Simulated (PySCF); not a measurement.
AcN₃H₆: single-point calculation

System: AcN₃H₆ (Ac(NH2)3).
Method: RKS r2SCAN, Ac Stuttgart RSC 1997 with ECP60, N def2-SVP, H def2-SVP; non-relativistic Hamiltonian with a scalar-relativistic core potential; density fitting (PySCF 2.14.0).

It belongs to a series of runs on one base structure; here: finer grid at the relaxed geometry.

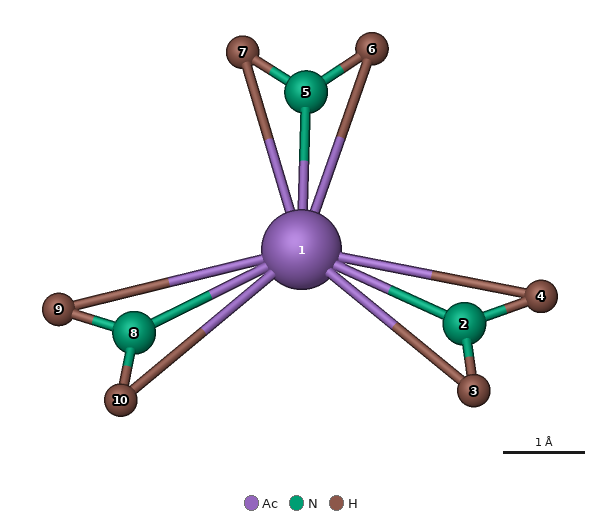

Figure 1. The structure as given in the input (ball-and-stick view, seen at a tilt; atoms are numbered from 1 in the order of the input). Sticks mark near contacts. Bond lengths as drawn: Ac–H 3.12 Å, Ac–N 2.38 Å and H–N 1.02 Å.

Input file:
```python
mol = gto.M(atom='''
Ac    -0.00000    -0.00000     0.00000
N      2.38215    -0.00002    -0.00000
H      3.01245    -0.80770    -0.00021
H      3.01246     0.80765     0.00021
N     -1.19106     2.06301     0.00000
H     -0.80673     3.01271    -0.00021
H     -2.20568     2.20504     0.00021
N     -1.19109    -2.06299    -0.00000
H     -2.20572    -2.20501    -0.00021
H     -0.80679    -3.01270     0.00021''',
    basis={'Ac': 'Stuttgart RSC 1997', 'N': 'def2-SVP', 'H': 'def2-SVP'},
    ecp={'Ac': 'Stuttgart RSC 1997'},
    charge=0, spin=0)
mf = dft.RKS(mol, xc='R2SCAN')
mf.grids.atom_grid = (75, 302)  # f atoms: at least (60, 302), unpruned
mf = mf.density_fit()  # Ac AutoAux, N def2-universal-JKFIT, H def2-universal-JKFIT
mf.conv_tol = 1e-09; mf.max_cycle = 55
mf.kernel(dm0)
```

The script is an equivalent of the set-up of the self-consistent field. The run itself was carried out by a driver, which started from the orbitals of the step before it where there was one and computed the further properties.

Launch command:
```bash
OMP_NUM_THREADS=4 python <driver script>
```

Log:
```
init E= -543.454251279181
  HOMO = -0.175553189790582  LUMO = -0.0525893541750211  gap/eV = 3.34602
cycle= 1 E= -543.454253864239  delta_E= -2.59e-06  |g|= 0.00151  |ddm|= 0.351
  HOMO = -0.175806097574407  LUMO = -0.0526028933757576  gap/eV = 3.35253
cycle= 2 E= -543.454253053669  delta_E= 8.11e-07  |g|= 0.00224  |ddm|= 0.0169
  HOMO = -0.175601944637377  LUMO = -0.0525897992392679  gap/eV = 3.34733
cycle= 3 E= -543.454254160204  delta_E= -1.11e-06  |g|= 0.000542  |ddm|= 0.0041
  HOMO = -0.175629612177376  LUMO = -0.0525822542397538  gap/eV = 3.34829
cycle= 4 E= -543.454254218198  delta_E= -5.8e-08  |g|= 3.82e-05  |ddm|= 0.00241
  HOMO = -0.175631504671076  LUMO = -0.0525865432356962  gap/eV = 3.34822
cycle= 5 E= -543.454254218577  delta_E= -3.79e-10  |g|= 9.29e-06  |ddm|= 9.57e-05
  HOMO = -0.175631337889953  LUMO = -0.0525847085524678  gap/eV = 3.34827
Extra cycle  E= -543.454254218561  delta_E= 1.61e-11  |g|= 1.25e-05  |ddm|= 4.75e-05
converged SCF energy = -543.454254218561
```

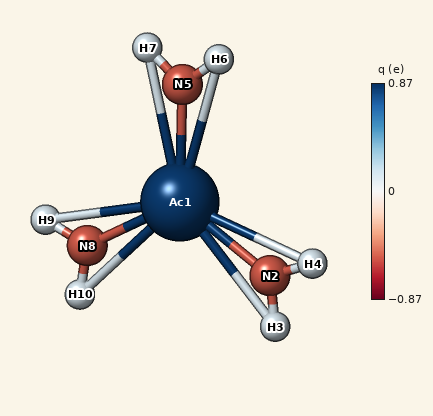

Figure 2. Mulliken charges, as the colour of each atom (ball-and-stick view, seen at a tilt; atoms are numbered from 1 in the order of the input). By element: Ac +0.83, N −0.53 and H +0.12 e.

Key numbers:

```csv
quantity,value
outcome,converged
total energy,−543.454254 hartree
HOMO,−4.78 eV
LUMO,−1.43 eV
largest force (length of the vector),0.024 eV/Å
dipole moment,0.00 D
hardware,"4 threads of Arm Neoverse V1, 24 GiB of memory available, shared host"
wall time,50 s (CPU time 3.3 min)
peak memory,3.4 GiB
```
